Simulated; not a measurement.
**Geometry relaxation of GdSeI (part 1 of 2)**

- system: GdSeI (slab, 3 atoms in the cell)
- method: DFT, PBE, dispersion d3bj, plane waves, PAW, spin-polarised

Some settings of this run were made unusual or wrong on purpose.

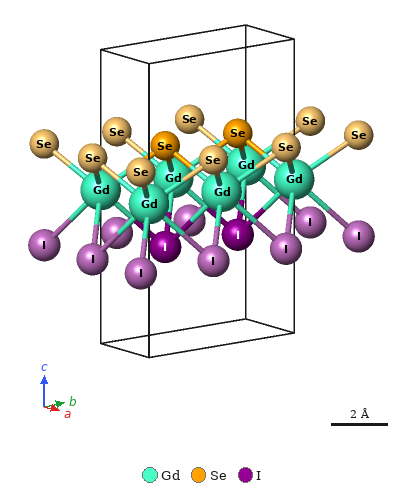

The input geometry (ball-and-stick view of the 1 × 2 repeat of the cell, with the vacuum cut short, seen slightly off an axis; neighbours outside the cell are drawn fainter). Near neighbours in the crystal (not all of them lie inside the picture): Gd has 3 I at 3.36 Å and 3 Se at 2.93 Å; Se has 3 Gd at 2.93 Å; I has 3 Gd at 3.36 Å.

Input file
```yaml
crystal:
  lattice:
    - [4.3875688047, 0.0, 0.0]
    - [-2.1937844024, 3.7997460457, 0.0]
    - [0.0, 0.0, 32.0]
  atoms:
    - { symbol: Gd, position: [0.0, 0.0, 0.5074942582], spin: 7.61 }
    - { symbol: Se, position: [0.3333333333, 0.6666666667, 0.5537850154] }
    - { symbol: I, position: [0.3333333333, 0.6666666667, 0.4387207264] }
  periodic: [true, true, false]
basis:
  ecutwfc: 420
kpoints:
  mp_grid: { grid: [9, 9, 1] }
hamiltonian:
  xc: pbe
  dispersion: d3bj
scf:
  occupations: { method: gaussian, width: 0.02 }
  lower_state_search: "off"
  convergence: { dr2_threshold: 1.0e-14 }
  max_iter: 100
output:
  forces: true
  eigenvalues: true
  stress: true
magnetization:
  spin_polarized: true
relax:
  adjacent_minimum: "off"
  f_tol: 0.01
  max_steps: 40
```

Hardware: 4 threads of Intel Xeon (Granite Rapids), 64 GiB of memory available, shared host.

Launched with:
```bash
dft run input.yaml --threads 4 --pin off --max-ram 10240MiB --backend cpu --events-out ev --progress --plain --runs-dir out
```

The program's output
```
The last accepted step is kept in [file] (removed where the run ends without a failure and the disk answers)
Engine: dft, x86_64-unknown-linux-gnu
Pseudopotentials: kind: paw
Pseudopotential: Gd, paw, valence charge 18, recommended cutoff 420 eV (normal), Gd.paw
Pseudopotential: Se, paw, valence charge 16, recommended cutoff 420 eV (normal), Se.paw
Pseudopotential: I, paw, valence charge 17, recommended cutoff 420 eV (normal), I.paw
Functional definition: PBE
  parameter kappa = 0.804
  parameter beta = 0.06672455060314922
  exchange = pbe_x(kappa = kappa, mu = beta*pi^2/3)
  correlation = pbe_c(beta = beta)
Crystal: 3 atoms, lattice volume = 533.493 Å³
Basis set: ecut = 420 eV, 10505 PW (Γ), exchange–correlation on 60×60×432 points (8 copies of the dense FFT grid, shifted against one another)
Bands: 36, of which v1, the nominal top of the filled ones, is band 26 counted from 1 (25 counted from 0)
Symmetry: 6 space group operations
Space group: P3m1 (ITA 156), of the structure as read, at distance tolerance 8.1e-5 Å
Magnetic group: BNS 156.49 (UNI 1279), of the structure as read, at distance tolerance 8.1e-5 Å
k-points: 12 of 81 (time reversal used)
Non-local potential: Gd, projectors of the file, l = 0: 3, l = 1: 2, l = 2: 2, l = 3: 3
Non-local potential: Se, projectors of the file, l = 0: 2, l = 1: 2, l = 2: 3, l = 3: 1
Non-local potential: I, projectors of the file, l = 0: 2, l = 1: 2, l = 2: 2, l = 3: 2
PAW form: soft (Blöchl's): semilocal exchange-correlation on the pseudo side does not see the compensation charge
PAW one-centre angular grid: Gd, 590 points (default); XC on 64 Gauss nodes
PAW one-centre angular grid: Se, 590 points (default); XC on 64 Gauss nodes
PAW one-centre angular grid: I, 590 points (default); XC on 64 Gauss nodes
Initial density: superposition of atomic densities (neutral atoms: chi_scale 0, normalization atom)
Starting moments: Σ|m| = 7.61 μB on 1 of 3 sites
Initial wavefunctions: pseudopotential atomic-orbital guess
Functional: x = pbe(κ = 0.804, μ = 0.2195149727645171), c = pbe(β = 0.06672455060314922)
SCF iter   1: F=—  HF=-22317.259289 eV  |F-HF|=—  |Δ(HF+E_count)|=         —  Δρ=6.92e-2 (↑5.59e-2 ↓6.92e-2)  dr2=4.31e0  dr2_m=1.89e1  M=7.000 μB ∫|m|=7.468 μB  β_m=1.00  ethr=3.10e-3  ⟨swp⟩=14.3  Hψ=5435  notcnv=0
preconditioner: auto → Resta (q_TF=auto, 1.845 Å⁻¹)  ε∞=2.1  [insulator: Δε(μ)=2.389 eV  Ē_g=7.380 eV  σ=0.020 eV  W_gap=1.00  n_scr=72 (ndim 8)  ℏωp=7.7 eV  f_vac=0.764  D(μ)=0.00/eV (n_scr^D=0)  ε∞_Penn≈2.1  vacuum switching on, ρ_ref=4.0e-3 e/Å³]
spin=Collinear: Resta preconditioning applied to the charge; magnetization (m = ρ↑ − ρ↓) channel mixes plain (no charge-response kernel on spin).
SCF iter   2: F=—  HF=-22313.520107 eV  |F-HF|=—  |Δ(HF+E_count)|=    3.74e0  Δρ=1.14e-2 (↑4.92e-3 ↓1.14e-2)  dr2=1.61e0  dr2_m=1.22e-1  M=6.997 μB ∫|m|=7.013 μB  β_m=0.30  ethr=3.10e-3  ⟨swp⟩=4.5  Hψ=1981  notcnv=0  defer=73
SCF iter   3: F=—  HF=-22316.790105 eV  |F-HF|=—  |Δ(HF+E_count)|=    3.27e0  Δρ=1.07e-2 (↑3.40e-3 ↓1.07e-2)  dr2=1.22e0  dr2_m=1.28e-1  M=7.000 μB ∫|m|=7.194 μB  β_m=1.00  ethr=3.10e-3  ⟨swp⟩=3.7  Hψ=1776  notcnv=0  defer=75
SCF iter   4: F=—  HF=-22317.660670 eV  |F-HF|=—  |Δ(HF+E_count)|=   8.71e-1  Δρ=2.43e-3 (↑2.43e-3 ↓1.64e-3)  dr2=8.88e-2  dr2_m=1.62e-3  M=7.000 μB ∫|m|=7.136 μB  β_m=0.30  ethr=2.39e-3  ⟨swp⟩=3.4  Hψ=1428  notcnv=0  defer=75
SCF iter   5: F=—  HF=-22318.495389 eV  |F-HF|=—  |Δ(HF+E_count)|=   8.35e-1  Δρ=1.25e-3 (↑1.25e-3 ↓1.08e-3)  dr2=1.52e-2  dr2_m=4.44e-3  M=7.000 μB ∫|m|=7.091 μB  β_m=0.30  ethr=1.74e-4  ⟨swp⟩=4.0  Hψ=1978  notcnv=0  defer=74
SCF iter   6: F=—  HF=-22318.888556 eV  |F-HF|=—  |Δ(HF+E_count)|=   3.93e-1  Δρ=8.14e-4 (↑8.14e-4 ↓7.92e-4)  dr2=6.21e-3  dr2_m=2.30e-3  M=7.000 μB ∫|m|=7.094 μB  β_m=0.30  ethr=2.98e-5  ⟨swp⟩=3.9  Hψ=1698  notcnv=0  defer=74
SCF iter   7: F=—  HF=-22319.082454 eV  |F-HF|=—  |Δ(HF+E_count)|=   1.94e-1  Δρ=4.59e-4 (↑4.59e-4 ↓4.03e-4)  dr2=7.51e-4  dr2_m=8.24e-4  M=7.000 μB ∫|m|=7.096 μB  β_m=0.30  ethr=1.22e-5  ⟨swp⟩=3.1  Hψ=1661  notcnv=0  defer=74
SCF iter   8: F=—  HF=-22319.176629 eV  |F-HF|=—  |Δ(HF+E_count)|=   9.42e-2  Δρ=3.78e-4 (↑3.78e-4 ↓3.17e-4)  dr2=2.30e-4  dr2_m=5.52e-4  M=7.000 μB ∫|m|=7.098 μB  β_m=0.30  ethr=1.47e-6  ⟨swp⟩=3.2  Hψ=1770  notcnv=0  defer=74
Mixer restart at iter 8: flushing history
spin-set hold released at iteration 8 (site moments contracting): the magnetisation degrees of freedom join the quasi-Newton model from the next iteration; the mixer history was flushed
SCF iter   9: F=—  HF=-22319.223719 eV  |F-HF|=—  |Δ(HF+E_count)|=   4.71e-2  Δρ=2.90e-4 (↑2.90e-4 ↓2.55e-4)  dr2=1.19e-4  dr2_m=3.37e-4  M=7.000 μB ∫|m|=7.099 μB  β_m=0.65  ethr=4.51e-7  ⟨swp⟩=2.8  Hψ=1474  notcnv=0  defer=74
SCF iter  10: F=—  HF=-22319.271719 eV  |F-HF|=—  |Δ(HF+E_count)|=   4.80e-2  Δρ=1.52e-4 (↑1.52e-4 ↓1.45e-4)  dr2=9.33e-4  dr2_m=1.60e-5  M=7.000 μB ∫|m|=7.104 μB  β_m=0.62  ethr=2.34e-7  ⟨swp⟩=3.9  Hψ=2160  notcnv=0  defer=74
SCF iter  11: F=—  HF=-22319.271617 eV  |F-HF|=—  |Δ(HF+E_count)|=   1.02e-4  Δρ=9.70e-5 (↑3.79e-5 ↓9.70e-5)  dr2=2.54e-4  dr2_m=1.05e-5  M=7.000 μB ∫|m|=7.100 μB  β_m=0.56  ethr=2.34e-7  ⟨swp⟩=3.7  Hψ=1977  notcnv=0  defer=74
SCF iter  12: F=—  HF=-22319.271572 eV  |F-HF|=—  |Δ(HF+E_count)|=   4.52e-5  Δρ=3.58e-5 (↑2.53e-5 ↓3.58e-5)  dr2=8.46e-5  dr2_m=9.34e-7  M=7.000 μB ∫|m|=7.102 μB  β_m=0.56  ethr=2.34e-7  ⟨swp⟩=2.9  Hψ=1385  notcnv=0  defer=74
SCF iter  13: F=—  HF=-22319.271562 eV  |F-HF|=—  |Δ(HF+E_count)|=   9.62e-6  Δρ=3.24e-5 (↑9.49e-6 ↓3.24e-5)  dr2=1.19e-5  dr2_m=1.40e-6  M=7.000 μB ∫|m|=7.101 μB  β_m=0.51  ethr=1.66e-7  ⟨swp⟩=2.6  Hψ=973  notcnv=0  defer=74
SCF iter  14: F=—  HF=-22319.271557 eV  |F-HF|=—  |Δ(HF+E_count)|=   4.78e-6  Δρ=1.28e-5 (↑5.12e-6 ↓1.28e-5)  dr2=2.19e-6  dr2_m=2.52e-7  M=7.000 μB ∫|m|=7.102 μB  β_m=0.62  ethr=2.33e-8  ⟨swp⟩=2.5  Hψ=1098  notcnv=0  defer=74
SCF iter  15: F=—  HF=-22319.271712 eV  |F-HF|=—  |Δ(HF+E_count)|=   1.55e-4  Δρ=3.78e-6 (↑1.66e-6 ↓3.78e-6)  dr2=1.58e-7  dr2_m=2.52e-8  M=7.000 μB ∫|m|=7.102 μB  β_m=0.72  ethr=4.29e-9  ⟨swp⟩=2.3  Hψ=1136  notcnv=0  defer=74
SCF iter  16: F=—  HF=-22319.271712 eV  |F-HF|=—  |Δ(HF+E_count)|=   7.68e-9  Δρ=5.68e-7 (↑4.27e-7 ↓5.68e-7)  dr2=3.21e-9  dr2_m=9.00e-10  M=7.000 μB ∫|m|=7.102 μB  β_m=0.81  ethr=3.09e-10  ⟨swp⟩=2.7  Hψ=1263  notcnv=0  defer=74
SCF iter  17: F=—  HF=-22319.271712 eV  |F-HF|=—  |Δ(HF+E_count)|=  8.77e-10  Δρ=1.91e-7 (↑1.15e-7 ↓1.91e-7)  dr2=4.89e-10  dr2_m=2.88e-11  M=7.000 μB ∫|m|=7.102 μB  β_m=0.71  ethr=6.30e-12  ⟨swp⟩=3.7  Hψ=1805  notcnv=0  defer=74
SCF iter  18: F=—  HF=-22319.271712 eV  |F-HF|=—  |Δ(HF+E_count)|=  3.27e-11  Δρ=4.45e-8 (↑4.20e-8 ↓4.45e-8)  dr2=1.60e-11  dr2_m=6.06e-12  M=7.000 μB ∫|m|=7.102 μB  β_m=0.77  ethr=9.58e-13 (applied; sched 1.00e-12)  ⟨swp⟩=3.0  Hψ=1537  notcnv=0  defer=74
SCF iter  19: F=—  HF=-22319.271712 eV  |F-HF|=—  |Δ(HF+E_count)|=  1.46e-11  Δρ=1.60e-8 (↑5.93e-9 ↓1.60e-8)  dr2=3.28e-12  dr2_m=3.50e-13  M=7.000 μB ∫|m|=7.102 μB  β_m=0.83  ethr=3.14e-14 (applied; sched 1.00e-12)  ⟨swp⟩=3.2  Hψ=1768  notcnv=0  defer=74
SCF iter  20: F=—  HF=-22319.271712 eV  |F-HF|=—  |Δ(HF+E_count)|=  1.46e-11  Δρ=3.09e-9 (↑2.13e-9 ↓3.09e-9)  dr2=9.44e-14  dr2_m=2.03e-14  M=7.000 μB ∫|m|=7.102 μB  β_m=0.83  ethr=6.43e-15 (applied; sched 1.00e-12)  ⟨swp⟩=3.1  Hψ=1352  notcnv=0  defer=74
SCF iter  21: F=-22319.271712 eV  HF=-22319.271712 eV  |F-HF|=1.31e-10  |Δ(HF+E_count)|=  6.11e-10  Δρ=5.97e-10 (↑5.97e-10 ↓4.62e-10)  dr2=6.54e-15  dr2_m=8.33e-16  M=7.000 μB ∫|m|=7.102 μB  ethr=1.00e-12  ⟨swp⟩=18.2  Hψ=5445  notcnv=0
SCF 1 converged in 21 iterations: F = -22319.271712 eV  dr2 = 6.54e-15
  greatest PAW one-centre occupation: 1.000 electrons in one spin orbital (limit 2), on the Se atom at site 1 (counted from 0), in its partial waves of l = 2
relax step   1: F+E_penalty+E_count = -22319.27171219 eV  Δ(F+E_penalty+E_count) = +0.000e0 eV  max|allowed force component| = 7.273e-1 eV/Å  Δτ_max = 0.0000 Å  (21 SCF iters, accepted)
Initial density: handed on by an earlier stage of this run
Starting moments: Σ|m| = 7.61 μB on 1 of 3 sites; this step starts from the density that it was given
Initial wavefunctions: those handed on with the density
iter 1 solved again at ethr=1.99e-4 eV; its pass at ethr=3.10e-3 eV (dr2=1.02e-1 eV) is discarded
SCF iter   1: F=—  HF=-22319.048204 eV  |F-HF|=—  |Δ(HF+E_count)|=         —  Δρ=1.33e-2 (↑1.13e-2 ↓1.33e-2)  dr2=1.05e-1  dr2_m=7.36e-1  M=7.000 μB ∫|m|=7.087 μB  β_m=0.30  ethr=1.99e-4  ⟨swp⟩=2.7  Hψ=3740  notcnv=0  defer=76
preconditioner: auto → Resta (q_TF=auto, 1.845 Å⁻¹)  ε∞=2.1  [insulator: Δε(μ)=0.901 eV  Ē_g=7.462 eV  σ=0.020 eV  W_gap=1.00  n_scr=72 (ndim 8)  ℏωp=7.7 eV  f_vac=0.775  D(μ)=0.00/eV (n_scr^D=0)  ε∞_Penn≈2.1  vacuum switching on, ρ_ref=4.0e-3 e/Å³]
spin=Collinear: Resta preconditioning applied to the charge; magnetization (m = ρ↑ − ρ↓) channel mixes plain (no charge-response kernel on spin).
SCF iter   2: F=—  HF=-22319.159409 eV  |F-HF|=—  |Δ(HF+E_count)|=   1.11e-1  Δρ=9.61e-3 (↑8.44e-3 ↓9.61e-3)  dr2=1.01e-2  dr2_m=3.96e-1  M=7.000 μB ∫|m|=7.100 μB  β_m=0.62  ethr=1.99e-4  ⟨swp⟩=3.6  Hψ=1560  notcnv=0  defer=76
SCF iter   3: F=—  HF=-22319.391592 eV  |F-HF|=—  |Δ(HF+E_count)|=   2.32e-1  Δρ=6.78e-3 (↑2.18e-3 ↓6.78e-3)  dr2=7.49e-1  dr2_m=4.26e-2  M=7.000 μB ∫|m|=7.031 μB  β_m=0.62  ethr=1.98e-5  ⟨swp⟩=5.6  Hψ=2517  notcnv=0  defer=78
SCF iter   4: F=—  HF=-22319.322736 eV  |F-HF|=—  |Δ(HF+E_count)|=   6.89e-2  Δρ=2.29e-3 (↑7.81e-4 ↓2.29e-3)  dr2=7.30e-2  dr2_m=3.27e-3  M=7.000 μB ∫|m|=7.123 μB  β_m=0.46  ethr=1.98e-5  ⟨swp⟩=5.7  Hψ=2709  notcnv=0  defer=78
SCF iter   5: F=—  HF=-22319.305109 eV  |F-HF|=—  |Δ(HF+E_count)|=   1.76e-2  Δρ=8.14e-4 (↑1.34e-4 ↓8.14e-4)  dr2=5.31e-3  dr2_m=7.21e-4  M=7.000 μB ∫|m|=7.101 μB  β_m=0.50  ethr=1.98e-5  ⟨swp⟩=4.1  Hψ=1928  notcnv=0  defer=84
SCF iter   6: F=—  HF=-22319.304100 eV  |F-HF|=—  |Δ(HF+E_count)|=   1.01e-3  Δρ=3.48e-4 (↑6.19e-5 ↓3.48e-4)  dr2=8.09e-4  dr2_m=1.73e-4  M=7.000 μB ∫|m|=7.095 μB  β_m=0.75  ethr=1.04e-5  ⟨swp⟩=2.2  Hψ=1108  notcnv=0  defer=84
SCF iter   7: F=—  HF=-22319.304001 eV  |F-HF|=—  |Δ(HF+E_count)|=   9.93e-5  Δρ=5.17e-5 (↑3.97e-5 ↓5.17e-5)  dr2=7.05e-5  dr2_m=1.23e-6  M=7.000 μB ∫|m|=7.093 μB  β_m=0.60  ethr=1.59e-6  ⟨swp⟩=2.4  Hψ=1248  notcnv=0  defer=84
SCF iter   8: F=—  HF=-22319.303972 eV  |F-HF|=—  |Δ(HF+E_count)|=   2.88e-5  Δρ=1.51e-5 (↑1.23e-5 ↓1.51e-5)  dr2=9.51e-7  dr2_m=3.12e-7  M=7.000 μB ∫|m|=7.093 μB  β_m=0.80  ethr=1.38e-7  ⟨swp⟩=3.0  Hψ=1440  notcnv=0  defer=84
SCF iter   9: F=—  HF=-22319.304126 eV  |F-HF|=—  |Δ(HF+E_count)|=   1.54e-4  Δρ=4.17e-6 (↑3.02e-6 ↓4.17e-6)  dr2=1.75e-7  dr2_m=3.98e-8  M=7.000 μB ∫|m|=7.093 μB  β_m=0.84  ethr=1.86e-9  ⟨swp⟩=3.7  Hψ=1751  notcnv=0  defer=84
SCF iter  10: F=—  HF=-22319.304126 eV  |F-HF|=—  |Δ(HF+E_count)|=   8.40e-8  Δρ=1.17e-6 (↑7.15e-7 ↓1.17e-6)  dr2=1.78e-8  dr2_m=1.92e-9  M=7.000 μB ∫|m|=7.093 μB  β_m=0.78  ethr=3.44e-10  ⟨swp⟩=3.4  Hψ=1575  notcnv=0  defer=84
SCF iter  11: F=—  HF=-22319.304126 eV  |F-HF|=—  |Δ(HF+E_count)|=  7.06e-10  Δρ=4.04e-7 (↑2.90e-7 ↓4.04e-7)  dr2=2.25e-9  dr2_m=2.40e-10  M=7.000 μB ∫|m|=7.093 μB  β_m=0.81  ethr=3.49e-11  ⟨swp⟩=2.9  Hψ=1559  notcnv=0  defer=84
SCF iter  12: F=—  HF=-22319.304126 eV  |F-HF|=—  |Δ(HF+E_count)|=   2.23e-9  Δρ=1.62e-7 (↑1.19e-7 ↓1.62e-7)  dr2=8.75e-10  dr2_m=3.21e-11  M=7.000 μB ∫|m|=7.093 μB  β_m=0.71  ethr=4.41e-12  ⟨swp⟩=3.0  Hψ=1673  notcnv=0  defer=84
SCF iter  13: F=—  HF=-22319.304126 eV  |F-HF|=—  |Δ(HF+E_count)|=  4.33e-10  Δρ=3.99e-8 (↑3.99e-8 ↓3.76e-8)  dr2=1.41e-10  dr2_m=1.60e-12  M=7.000 μB ∫|m|=7.093 μB  β_m=0.63  ethr=1.72e-12  ⟨swp⟩=2.9  Hψ=1503  notcnv=0  defer=84
SCF iter  14: F=—  HF=-22319.304126 eV  |F-HF|=—  |Δ(HF+E_count)|=  2.91e-11  Δρ=1.81e-8 (↑1.55e-8 ↓1.81e-8)  dr2=5.46e-12  dr2_m=7.81e-13  M=7.000 μB ∫|m|=7.093 μB  β_m=0.70  ethr=2.76e-13 (applied; sched 1.00e-12)  ⟨swp⟩=3.2  Hψ=1176  notcnv=0  defer=84
SCF iter  15: F=—  HF=-22319.304126 eV  |F-HF|=—  |Δ(HF+E_count)|=  6.55e-11  Δρ=1.46e-8 (↑7.48e-9 ↓1.46e-8)  dr2=3.40e-12  dr2_m=1.38e-13  M=7.000 μB ∫|m|=7.093 μB  β_m=0.59  ethr=1.07e-14 (applied; sched 1.00e-12)  ⟨swp⟩=3.5  Hψ=1785  notcnv=0  defer=84
SCF iter  16: F=—  HF=-22319.304126 eV  |F-HF|=—  |Δ(HF+E_count)|=  1.82e-11  Δρ=6.96e-9 (↑2.51e-9 ↓6.96e-9)  dr2=3.96e-13  dr2_m=4.50e-14  M=7.000 μB ∫|m|=7.093 μB  β_m=0.54  ethr=6.67e-15 (applied; sched 1.00e-12)  ⟨swp⟩=2.4  Hψ=1289  notcnv=0  defer=84
SCF iter  17: F=—  HF=-22319.304126 eV  |F-HF|=—  |Δ(HF+E_count)|=   4.41e-9  Δρ=2.14e-9 (↑1.26e-9 ↓2.14e-9)  dr2=5.39e-14  dr2_m=7.30e-15  M=7.000 μB ∫|m|=7.093 μB  β_m=0.64  ethr=7.77e-16 (applied; sched 1.00e-12)  ⟨swp⟩=3.9  Hψ=1692  notcnv=0  defer=84
SCF iter  18: F=-22319.304126 eV  HF=-22319.304126 eV  |F-HF|=8.37e-11  |Δ(HF+E_count)|=  3.64e-12  Δρ=7.03e-10 (↑4.02e-10 ↓7.03e-10)  dr2=3.74e-15  dr2_m=6.96e-16  M=7.000 μB ∫|m|=7.093 μB  ethr=1.00e-12  ⟨swp⟩=18.4  Hψ=3968  notcnv=0
SCF 2 converged in 18 iterations: F = -22319.304126 eV  dr2 = 3.74e-15
relax step   2: F+E_penalty+E_count = -22319.30412592 eV  Δ(F+E_penalty+E_count) = -3.241e-2 eV  max|allowed force component| = 4.237e-1 eV/Å  Δτ_max = 0.1301 Å  (18 SCF iters, accepted)
```

Timing: the run behind this (3 atoms in its input) needed 42 s of wall time on 4 threads of Intel Xeon 6975P-C (Granite Rapids). The machine was shared, so the time is rough. The program was a development build.
